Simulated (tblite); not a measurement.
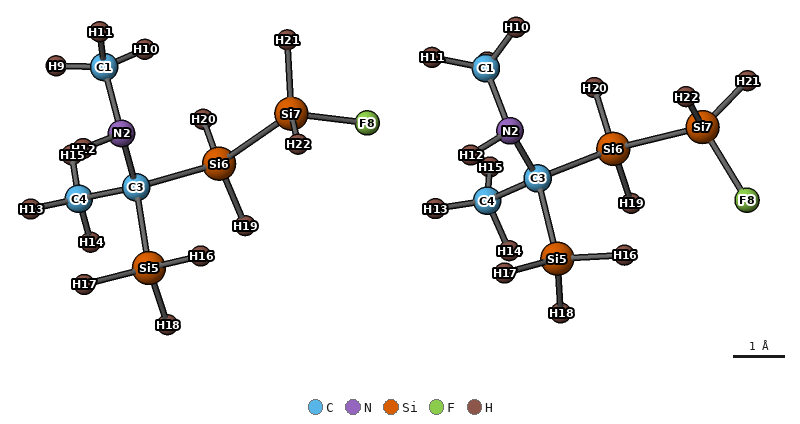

Two geometries of C3H14FNSi3, drawn at one scale. One is the start of a relaxation, the other its converged end. A ball-and-stick model, seen face on.

Computed with GFN2-xTB geometry optimisation, gas phase (tblite). 

Which one is relaxed?

The left one is the relaxed one. After 275 geometry steps the energy has fallen by 0.917 eV. The largest move after the best rigid fit is that of H21, 1.77 Å. Largest moves by element: H 1.77 Å, F 1.69 Å, Si 0.38 Å, C 0.37 Å, N 0.24 Å. Near-neighbour distances that change, for instance: Si6–Si7 2.210 → 2.298 Å, C3–Si6 1.834 → 1.920 Å, Si7–F8 1.693 → 1.620 Å, C4–H14 1.139 → 1.087 Å. Bond angles that change, for instance: F8–Si7–H22 111.6° → 102.1°, Si6–Si7–H21 108.4° → 117.3°, N2–C3–Si6 115.1° → 107.8°. Among other motions, groups turn about Si6–Si7 by about 70°, C1–N2 by about 60°, C3–Si5 by about 25°.

The GFN2-xTB geometry optimisation behind this (22 atoms in its input) took 2.9 s on one thread of Arm Neoverse V1, with a peak memory of 0.24 GiB. The host was shared with other jobs.
